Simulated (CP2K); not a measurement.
# Core excitations of ethyl trifluoroacetate at the C K edge

The C K edge of one free molecule of ethyl trifluoroacetate (C₄H₅F₃O₂), computed by linear-response time-dependent DFT in CP2K (PBE with 45 % exact exchange, aug-cc-pVDZ basis) at a relaxed geometry; the core level is corrected by the GW2X method. Each line is drawn as a Gaussian of 0.5 eV full width. Dashed lines mark the ionisation thresholds that lie within the plot.

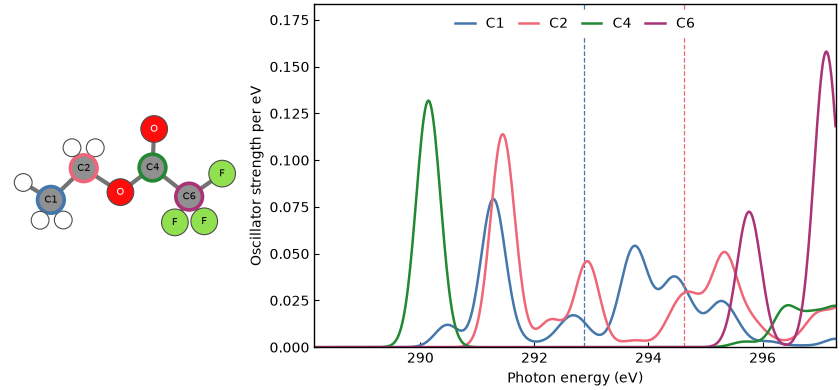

The first maxima lie at 290.1 eV for C4 (bonded to C and two O), 290.5 eV, a weak one, for C1 (bonded to C and three H), 291.4 eV for C2 (bonded to C, O and two H) and 295.8 eV for C6 (bonded to C and three F). The level of C6 is the deepest: its ionisation energy, 300.6 eV, exceeds that of C1 by 7.8 eV. Against measured spectra such C 1s lines come out up to 2.5 eV too high, by how much varies from molecule to molecule. Vibrations aren't included. Above the threshold the continuum is cut into single lines by the finite basis, so their positions mean little.

The run (CP2K, core-level spectrum, PBEh(45%), all-electron, C4H5F3O2, 14 atoms, basis aug-cc-pVDZ) took 67 s on 2 threads of Arm Neoverse V1, shared host.
